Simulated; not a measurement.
```xyz
4
Lattice="3.5417 0.0000 0.0000 -1.7709 3.0672 0.0000 0.0000 0.0000 18.6514" Properties=species:S:1:pos:R:3 pbc="T T T"
Zr    0.0000    0.0000    5.5757
S     0.0000    2.0448    7.1513
S     0.0000    2.0448    4.0000
Cl    1.1806    1.0224    9.1491
```

Not relaxed (largest force 0.9 eV/Å); PAW files of the earlier set (soft_1); spin-polarised.

Method: DFT PBE+D3(BJ), scalar-relativistic, plane waves, PAW.

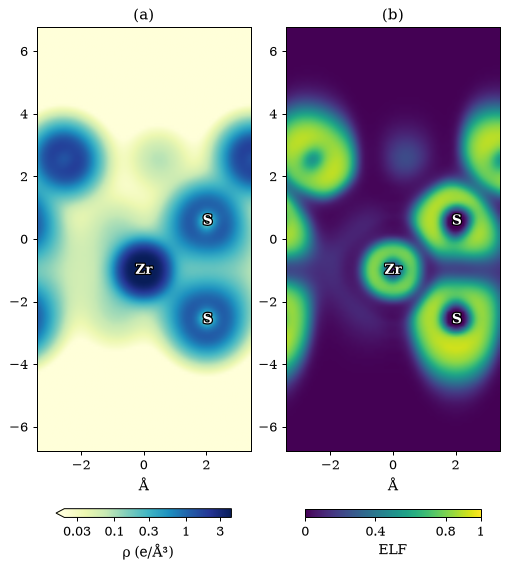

ZrS2Cl (slab). (a) valence pseudo-density; (b) ELF on the (110) plane of the calculation cell, a cut from vacuum to vacuum.

Core electrons are frozen (PAW), and the valence fields are smoothed inside the atomic spheres.

Q: Read the bonding off the picture.

A: Atoms in the plane: Zr and S.
Atoms just off the plane (Cl, 0.3 Å away) can leave unmarked features too.
Zr–S (2.58 Å): ρ is about 0.43 e/Å³ halfway; the ELF peaks at about 0.85 in the valence shell of S, 0.8 Å from its nucleus, and is about 0.40 at the midpoint.
The density dies away to nearly zero in the vacuum.
The ELF also peaks beside Cl, away from the bonds: non-bonding electrons, paired or unpaired.
The features right at Zr lie inside the PAW spheres, where the map follows smoothed inner orbitals and isn't to be read closely.

Q: How are the moments arranged in this solution?

A: With much of the spin spread outside that site; site moments Cl: +0.3 μB in one cell of 4 atoms, with smaller moments on Zr (up to +0.07 μB) and S (up to +0.13 μB).

Q: Does the calculation make it a metal, or give it a gap?

A: It is gapless in this calculation (a metal or semimetal).

Timing: a run of the PBE+D3(BJ) relaxation behind this (4 atoms in its input) took 2.8 min of wall time on one thread of Intel Xeon Platinum 8488C (Sapphire Rapids), with a peak memory of 0.67 GiB. Launch command: `dft run input.yaml --threads 1 --pin off --max-ram 3072MiB --backend cpu --events-out ev --progress --plain --runs-dir out`. The host was shared, so the time is rough. The program was a development build.
